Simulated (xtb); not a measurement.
CH7BBrP: geometry relaxation (part 2 of 3)

Continued. System: CH7BBrP. Method: GFN1-xTB, GBSA solvent ch2cl2 (xtb 6.7.1). The geometry was optimised with GFN1-xTB.

Geometry of the input (Å):
```
C  -0.4612  0.6027  -1.3930
B  -0.7060  -0.2971  -0.1004
P  0.9284  -0.5087  1.0156
Br -1.5902  0.7172  1.4800
H  0.1480  0.0768  -2.1303
H  0.0316  1.5483  -1.1631
H  -1.4176  0.8356  -1.8633
H  -1.1901  -1.3790  -0.2576
H  2.1454  -1.1318  0.7154
H  1.4307  0.6729  1.4913
H  0.6811  -1.1369  2.2054
```

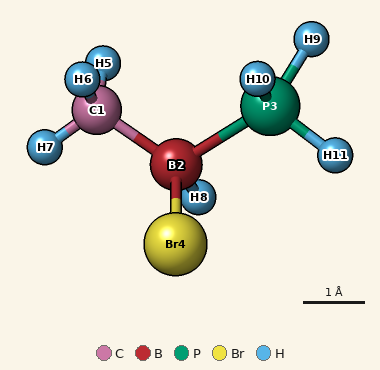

*The geometry at step 2 of the log (ball-and-stick view, seen at a tilt; atoms are numbered from 1 in the order of the input).*

**The program's output, continued**
```
 ANCopt (total)                0 d,  0 h,  0 min,  0.097 sec
 optimizer setup                ...        0 min,  0.000 sec (  0.090%)
 model hessian                  ...        0 min,  0.002 sec (  1.885%)
 ANC generation                 ...        0 min,  0.000 sec (  0.343%)
 coordinate transformation      ...        0 min,  0.000 sec (  0.061%)
 single point calculation       ...        0 min,  0.093 sec ( 95.862%)
 optimization log               ...        0 min,  0.001 sec (  0.582%)
 hessian update                 ...        0 min,  0.000 sec (  0.049%)
 rational function              ...        0 min,  0.001 sec (  0.727%)

================
 final structure:
================
11
 xtb: 6.7.1
C           -0.45803265578796        0.60208636634159       -1.38806450069738
B           -0.70267070178165       -0.28950608972358       -0.08257200031783
P            0.93459374977546       -0.50751240191172        1.02194162514979
Br          -1.64094858340178        0.72610883953345        1.46300601804709
H            0.15626045282090        0.07237007288579       -2.11900153043055
H            0.03347957950807        1.55047440697752       -1.16496128115749
H           -1.41258264399138        0.83122196812637       -1.86626942956113
H           -1.18161938834410       -1.37886687509970       -0.25275497784813
H            2.12599870543961       -1.13314231854443        0.68580159664653
H            1.44693492214208        0.66647052054463        1.49523289135164
H            0.69858556362074       -1.13969448912991        2.20765058881745

 Bond Distances (Angstroems)
 ---------------------------
C1-B2=1.5997         C1-H5=1.0919         C1-H6=1.0912         C1-H7=1.0919         B2-C1=1.5997         B2-P3=1.9870
B2-Br4=2.0738        B2-H8=1.2021         P3-B2=1.9870         P3-Br4=2.8896        P3-H9=1.3870         P3-H10=1.3656
P3-H11=1.3643        Br4-B2=2.0738        Br4-P3=2.8896        H5-C1=1.0919         H6-C1=1.0912         H7-C1=1.0919
H8-B2=1.2021         H9-P3=1.3870         H10-P3=1.3656        H11-P3=1.3643
 B  H  Rav=1.2021 sigma=0.0000  Rmin=1.2021  Rmax=1.2021     1
 C  H  Rav=1.0917 sigma=0.0003  Rmin=1.0912  Rmax=1.0919     3
 C  B  Rav=1.5997 sigma=0.0000  Rmin=1.5997  Rmax=1.5997     1
 P  H  Rav=1.3723 sigma=0.0104  Rmin=1.3643  Rmax=1.3870     3
 P  B  Rav=1.9870 sigma=0.0000  Rmin=1.9870  Rmax=1.9870     1
 Br B  Rav=2.0738 sigma=0.0000  Rmin=2.0738  Rmax=2.0738     1
 Br P  Rav=2.8896 sigma=0.0000  Rmin=2.8896  Rmax=2.8896     1

 selected bond angles (degree)
 --------------------
H5-C1-B2=111.22                H6-C1-B2=112.73                H6-C1-H5=107.76                H7-C1-B2=109.92
H7-C1-H5=107.48                H7-C1-H6=107.51                P3-B2-C1=112.88                Br4-B2-C1=113.86
Br4-B2-P3= 90.70               H8-B2-C1=116.77                H8-B2-P3=107.91                H8-B2-Br4=111.66
Br4-P3-B2= 45.86               H9-P3-B2=128.50                H9-P3-Br4=174.36               H10-P3-B2=114.05
H10-P3-Br4= 85.09              H10-P3-H9= 98.60               H11-P3-B2=113.04               H11-P3-Br4= 84.89
H11-P3-H9= 98.64               H11-P3-H10= 99.33              P3-Br4-B2= 43.44

 selected dihedral angles (degree)
 ---------------------------------
P3-B2-C1-H5= 70.59            P3-B2-C1-H6=309.43            P3-B2-C1-H7=189.50            Br4-B2-C1-H5=172.20
Br4-B2-C1-H6= 51.03           Br4-B2-C1-H7=291.11           H8-B2-C1-H5=304.66            H8-B2-C1-H6=183.49
H8-B2-C1-H7= 63.57            Br4-P3-B2-C1=116.37           Br4-P3-B2-H8=246.93           H9-P3-B2-C1=296.33
H9-P3-B2-Br4=179.96           H9-P3-B2-H8= 66.89            H10-P3-B2-C1= 60.67           H10-P3-B2-Br4=304.30
H10-P3-B2-H8=191.23           H11-P3-B2-C1=173.17           H11-P3-B2-Br4= 56.80          H11-P3-B2-H8=303.73
P3-Br4-B2-C1=244.50           P3-Br4-B2-H8=109.62
           -------------------------------------------------
          |                Final Singlepoint                |
           -------------------------------------------------

          ...................................................
          :                      SETUP                      :
          :.................................................:
          :  # basis functions                  42          :
          :  # atomic orbitals                  40          :
          :  # shells                           24          :
          :  # electrons                        26          :
          :  # halogen bonds                     1          :
          :  max. iterations                   250          :
          :  Hamiltonian                  GFN1-xTB          :
          :  restarted?                      false          :
          :  GBSA solvation                   true          :
          :  PC potential                    false          :
          :  electronic temp.          300.0000000     K    :
          :  accuracy                    1.0000000          :
          :  -> integral cutoff          0.2500000E+02      :
          :  -> integral neglect         0.1000000E-07      :
          :  -> SCF convergence          0.1000000E-05 Eh   :
          :  -> wf. convergence          0.2000000E-04 e    :
          :  Broyden damping             0.4000000          :
          :  net charge                          0          :
          :  unpaired electrons                  0          :
          ...................................................

 iter      E             dE          RMSdq      gap      omega  full diag
   1    -13.9647981 -0.139648E+02  0.830E-07    5.57       0.0  T
   2    -13.9647981 -0.195399E-13  0.459E-07    5.57   65653.1  T
   3    -13.9647981  0.000000E+00  0.338E-07    5.57   89117.5  T

   *** convergence criteria satisfied after 3 iterations ***

         #    Occupation            Energy/Eh            Energy/eV
      -------------------------------------------------------------
         1        2.0000           -0.7825561             -21.2944
       ...           ...                  ...                  ...
         7        2.0000           -0.5077370             -13.8162
         8        2.0000           -0.5055073             -13.7556
         9        2.0000           -0.4617237             -12.5641
        10        2.0000           -0.4502640             -12.2523
        11        2.0000           -0.4301442             -11.7048
        12        2.0000           -0.3970864             -10.8053
        13        2.0000           -0.3945299             -10.7357 (HOMO)
        14                         -0.1899778              -5.1696 (LUMO)
        15                         -0.1884094              -5.1269
        16                         -0.1603522              -4.3634
        17                         -0.1420291              -3.8648
        18                         -0.1140084              -3.1023
       ...                                ...                  ...
        40                          1.5106726              41.1075
      -------------------------------------------------------------
                  HL-Gap            0.2045522 Eh            5.5661 eV
             Fermi-level           -0.2922539 Eh           -7.9526 eV

 SCC (total)                   0 d,  0 h,  0 min,  0.017 sec
 SCC setup                      ...        0 min,  0.001 sec (  4.852%)
 Dispersion                     ...        0 min,  0.000 sec (  0.283%)
 classical contributions        ...        0 min,  0.000 sec (  0.367%)
 integral evaluation            ...        0 min,  0.005 sec ( 28.126%)
 iterations                     ...        0 min,  0.002 sec (  9.934%)
 molecular gradient             ...        0 min,  0.009 sec ( 54.816%)
 printout                       ...        0 min,  0.000 sec (  1.527%)

         :::::::::::::::::::::::::::::::::::::::::::::::::::::
         ::                     SUMMARY                     ::
         :::::::::::::::::::::::::::::::::::::::::::::::::::::
         :: total energy             -13.850419902080 Eh    ::
         :: total w/o Gsasa/hb       -13.842748464073 Eh    ::
         :: gradient norm              0.000698939363 Eh/a0 ::
         :: HOMO-LUMO gap              5.566147618937 eV    ::
         ::.................................................::
         :: SCC energy               -13.964798090285 Eh    ::
         :: -> electrostatic           0.015064476070 Eh    ::
         :: -> Gsolv                  -0.012995962189 Eh    ::
         ::    -> Gelec               -0.005324524182 Eh    ::
         ::    -> Gsasa               -0.011217314637 Eh    ::
         ::    -> Ghb                  0.000000000000 Eh    ::
         ::    -> Gshift               0.003545876630 Eh    ::
         :: repulsion energy           0.118720258391 Eh    ::
         :: dispersion energy         -0.004342153476 Eh    ::
         :: halogen bond corr.         0.000000083290 Eh    ::
         :: add. restraining           0.000000000000 Eh    ::
         :: total charge              -0.000000000000 e     ::
         :::::::::::::::::::::::::::::::::::::::::::::::::::::

           -------------------------------------------------
          |                Property Printout                |
           -------------------------------------------------

    * Orbital Energies and Occupations

         #    Occupation            Energy/Eh            Energy/eV
      -------------------------------------------------------------
         1        2.0000           -0.7825561             -21.2944
         2        2.0000           -0.6679971             -18.1771
         3        2.0000           -0.6132828             -16.6883
         4        2.0000           -0.5546619             -15.0931
         5        2.0000           -0.5311615             -14.4536
         6        2.0000           -0.5281151             -14.3707
         7        2.0000           -0.5077370             -13.8162
         8        2.0000           -0.5055073             -13.7556
         9        2.0000           -0.4617237             -12.5641
        10        2.0000           -0.4502640             -12.2523
        11        2.0000           -0.4301442             -11.7048
        12        2.0000           -0.3970864             -10.8053
        13        2.0000           -0.3945299             -10.7357 (HOMO)
        14                         -0.1899778              -5.1696 (LUMO)
        15                         -0.1884094              -5.1269
        16                         -0.1603522              -4.3634
        17                         -0.1420291              -3.8648
        18                         -0.1140084              -3.1023
        19                         -0.0944281              -2.5695
        20                         -0.0865084              -2.3540
        21                         -0.0821605              -2.2357
        22                         -0.0775715              -2.1108
        23                         -0.0707751              -1.9259
        24                         -0.0540193              -1.4699
       ...                                ...                  ...
        40                          1.5106726              41.1075
      -------------------------------------------------------------
                  HL-Gap            0.2045522 Eh            5.5661 eV
             Fermi-level           -0.2922539 Eh           -7.9526 eV

  Mulliken/CM5 charges         n(s)   n(p)   n(d)
     1C    -0.18380 -0.27061   1.030  3.154  0.000
     2B     0.13984 -0.12713   0.955  1.906  0.000
     3P     0.03135 -0.22961   1.699  3.026  0.244
     4Br   -0.17346 -0.10619   1.950  5.244 -0.021
     5H     0.02305  0.07896   0.977  0.000  0.000
     6H     0.01965  0.07610   0.980  0.000  0.000
     7H     0.02753  0.08343   0.972  0.000  0.000
     8H    -0.11405 -0.00861   1.114  0.000  0.000
     9H     0.06749  0.15455   0.933  0.000  0.000
    10H     0.08021  0.17343   0.920  0.000  0.000
    11H     0.08219  0.17566   0.918  0.000  0.000

Wiberg/Mayer (AO) data.
largest (>0.10) Wiberg bond orders for each atom

 ---------------------------------------------------------------------------
     #   Z sym  total        # sym  WBO       # sym  WBO       # sym  WBO
 ---------------------------------------------------------------------------
     1   6 C    3.976 --     2 B    0.986     6 H    0.984     5 H    0.980
                             7 H    0.979
     2   5 B    3.528 --     1 C    0.986     8 H    0.928     4 Br   0.794
                             3 P    0.714
     3  15 P    3.810 --    11 H    0.933    10 H    0.930     9 H    0.902
                             2 B    0.714     4 Br   0.262
     4  35 Br   1.131 --     2 B    0.794     3 P    0.262
     5   1 H    1.006 --     1 C    0.980
     6   1 H    1.007 --     1 C    0.984
     7   1 H    1.008 --     1 C    0.979
     8   1 H    0.995 --     2 B    0.928
     9   1 H    0.994 --     3 P    0.902
    10   1 H    0.997 --     3 P    0.930
    11   1 H    0.996 --     3 P    0.933
 ---------------------------------------------------------------------------

Topologies differ in total number of bonds
Writing topology from bond orders to xtbtopo.mol

 dipole moment from electron density (au)
     X       Y       Z
   1.9125  -0.5034   0.3954  total (Debye):    5.126

           -------------------------------------------------
          |                Geometry Summary                 |
           -------------------------------------------------

      molecular mass/u    :      140.7546390
   center of mass at/Å    :       -0.8055559       0.3258532       0.9233515
  moments of inertia/u·Å² :        0.1178022E+03   0.2351210E+03   0.3301522E+03
rotational constants/cm⁻¹ :        0.1431012E+00   0.7169768E-01   0.5106018E-01

 * 9 selected distances

     #   Z          #   Z                                           value/Å
     1   6 C        2   5 B                                       1.5997175
     2   5 B        3  15 P                                       1.9869858 (max)
     1   6 C        5   1 H                                       1.0918904
     1   6 C        6   1 H                                       1.0912376 (min)
     1   6 C        7   1 H                                       1.0919473
     2   5 B        8   1 H                                       1.2021070
     3  15 P        9   1 H                                       1.3870289
     3  15 P       10   1 H                                       1.3655528
     3  15 P       11   1 H                                       1.3642801

 * 5 distinct bonds (by element types)

   Z      Z             #   av. dist./Å        max./Å        min./Å
   1 H    5 B           1     1.2021070     1.2021070     1.2021070
   1 H    6 C           3     1.0916917     1.0919473     1.0912376
   5 B    6 C           1     1.5997175     1.5997175     1.5997175
   1 H   15 P           3     1.3722872     1.3870289     1.3642801
   5 B   15 P           1     1.9869858     1.9869858     1.9869858

optimized geometry written to: xtbopt.xyz

           -------------------------------------------------
          | TOTAL ENERGY              -13.850419902080 Eh   |
          | GRADIENT NORM               0.000698939363 Eh/α |
          | HOMO-LUMO GAP               5.566147618937 eV   |
           -------------------------------------------------

------------------------------------------------------------------------
------------------------------------------------------------------------
 total:
 *  cpu-time:     0 d,  0 h,  0 min,  0.149 sec
 * ratio c/w:     0.998 speedup
 SCF:
 *  cpu-time:     0 d,  0 h,  0 min,  0.022 sec
 * ratio c/w:     0.996 speedup
 ANC optimizer:
 *  cpu-time:     0 d,  0 h,  0 min,  0.114 sec
 * ratio c/w:     0.998 speedup
```

**File xtbopt.xyz**
```
11
 energy: -13.850419902080 gnorm: 0.000698939363 xtb: 6.7.1
C           -0.45803265578796        0.60208636634159       -1.38806450069738
B           -0.70267070178165       -0.28950608972358       -0.08257200031783
P            0.93459374977546       -0.50751240191172        1.02194162514979
Br          -1.64094858340178        0.72610883953345        1.46300601804709
H            0.15626045282090        0.07237007288579       -2.11900153043055
H            0.03347957950807        1.55047440697752       -1.16496128115749
H           -1.41258264399138        0.83122196812637       -1.86626942956113
H           -1.18161938834410       -1.37886687509970       -0.25275497784813
H            2.12599870543961       -1.13314231854443        0.68580159664653
H            1.44693492214208        0.66647052054463        1.49523289135164
H            0.69858556362074       -1.13969448912991        2.20765058881745
```

**Standard error**
```
normal termination of xtb
```

**Trajectory as extended XYZ (Å, eV, eV/Å), 5 frames, from step=0 to step=4**
```
11
Properties=species:S:1:pos:R:3 step=0 energy=-376.88231
C    -0.4612    0.6027   -1.3930
B    -0.7060   -0.2971   -0.1003
P     0.9284   -0.5087    1.0156
Br   -1.5902    0.7172    1.4800
H     0.1480    0.0768   -2.1303
H     0.0316    1.5483   -1.1631
H    -1.4176    0.8356   -1.8633
H    -1.1902   -1.3790   -0.2576
H     2.1454   -1.1318    0.7154
H     1.4307    0.6729    1.4913
H     0.6811   -1.1369    2.2054
11
Properties=species:S:1:pos:R:3 step=1 energy=-376.88518
C    -0.4625    0.6028   -1.3876
B    -0.6937   -0.2918   -0.0848
P     0.9465   -0.5155    1.0200
Br   -1.6553    0.7313    1.4515
H     0.1467    0.0764   -2.1249
H     0.0309    1.5498   -1.1642
H    -1.4192    0.8345   -1.8600
H    -1.1901   -1.3704   -0.2513
H     2.1526   -1.1405    0.7022
H     1.4466    0.6662    1.4915
H     0.6974   -1.1428    2.2075
11
Properties=species:S:1:pos:R:3 step=2 energy=-376.88886
C    -0.4600    0.6022   -1.3888
B    -0.7012   -0.2911   -0.0856
P     0.9373   -0.5100    1.0216
Br   -1.6378    0.7268    1.4620
H     0.1513    0.0752   -2.1242
H     0.0325    1.5498   -1.1652
H    -1.4158    0.8334   -1.8635
H    -1.1833   -1.3775   -0.2535
H     2.1364   -1.1361    0.6947
H     1.4448    0.6674    1.4941
H     0.6956   -1.1402    2.2083
11
Properties=species:S:1:pos:R:3 step=3 energy=-376.88903
C    -0.4584    0.6024   -1.3889
B    -0.7013   -0.2913   -0.0849
P     0.9355   -0.5065    1.0228
Br   -1.6368    0.7214    1.4618
H     0.1543    0.0734   -2.1217
H     0.0339    1.5504   -1.1656
H    -1.4138    0.8326   -1.8652
H    -1.1869   -1.3779   -0.2526
H     2.1277   -1.1335    0.6890
H     1.4478    0.6674    1.4969
H     0.6981   -1.1385    2.2085
11
Properties=species:S:1:pos:R:3 step=4 energy=-376.88913
C    -0.4580    0.6021   -1.3881
B    -0.7027   -0.2895   -0.0826
P     0.9346   -0.5075    1.0219
Br   -1.6409    0.7261    1.4630
H     0.1563    0.0724   -2.1190
H     0.0335    1.5505   -1.1650
H    -1.4126    0.8312   -1.8663
H    -1.1816   -1.3789   -0.2527
H     2.1260   -1.1331    0.6858
H     1.4469    0.6665    1.4952
H     0.6986   -1.1397    2.2077
```

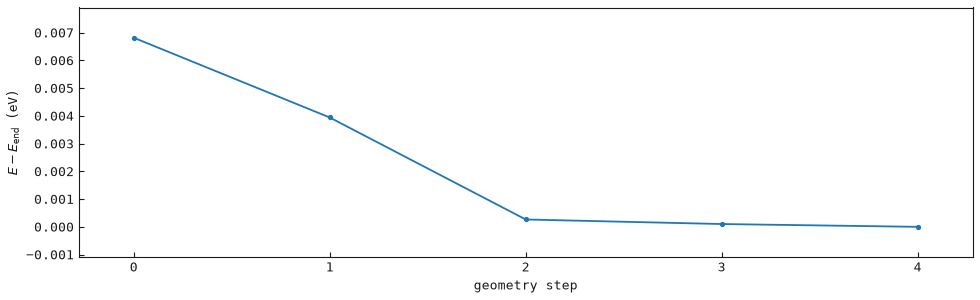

*Progress of the relaxation, step by step (steps are counted from 0).*

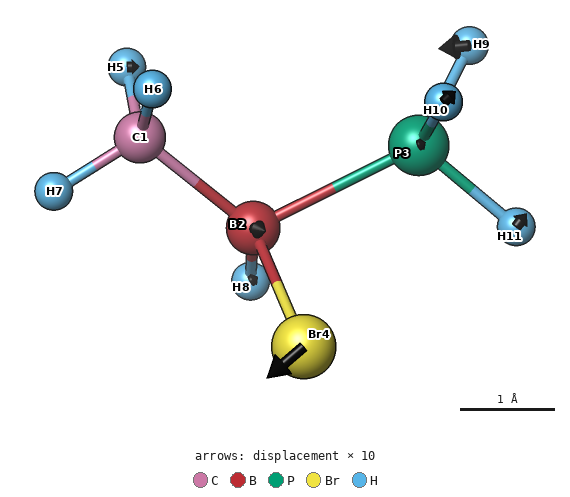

*The starting structure with the displacements as black arrows, magnified 10 times (ball-and-stick view, seen at a tilt). The two geometries are laid on each other by the best rigid fit.*

Over 4 geometry steps the energy falls by 0.007 eV. Br4 moves most after the best rigid fit: 0.053 Å. By element the largest moves are Br 0.053 Å, H 0.036 Å, B 0.020 Å, P 0.009 Å, C 0.006 Å. Among the contacts that change: P3–H9 1.400 → 1.387 Å, B2–H8 1.196 → 1.202 Å, C1–B2 1.594 → 1.600 Å. Among the angles that change: P3–B2–Br4 88.6° → 90.7°. (Atoms are counted from 1 in the order of the input.)
